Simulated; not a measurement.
# Electron bands of 1T-PtS₂ 5 layers in an electric field

1T-PtS₂ 5 layers; a = 3.574 Å in the plane. Computed with PBE (a plane-wave cutoff of 420 eV and 18 × 18 × 1 k-points). The field stands at right angles to the layer. Each panel has its zero at its own valence-band top.

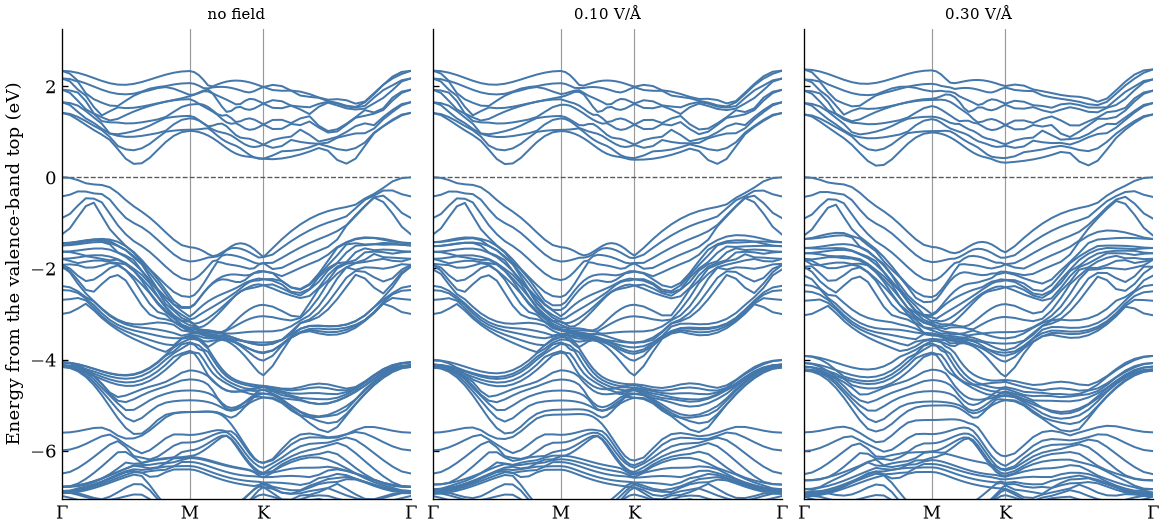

| field | gap on the path (eV) | smallest vertical gap (eV) | valence top | conduction bottom |
| --- | --- | --- | --- | --- |
| no field | 0.30 | 0.91 | Γ | between M and Γ (about 44 % of the way from M) |
| 0.10 V/Å | 0.29 | 0.90 | Γ | between M and Γ (about 44 % of the way from M) |
| 0.30 V/Å | 0.26 | 0.85 | Γ | between M and Γ (about 44 % of the way from M) |

The gap on this path is largest with no field, 0.30 eV, and smallest with 0.30 V/Å, 0.26 eV. Spin–orbit coupling is left out.

Run times and hardware (PBE-D3(BJ), PtS2, 15 atoms, k-mesh 18×18×1, cutoff 420 eV), all on 4 threads of Arm Neoverse V1, shared host:

| run | runs | wall time |
| --- | --- | --- |
| SCF, bands and DOS | 1 | 1.9 min |
| SCF and bands | 2 | 2 to 2.1 min each |
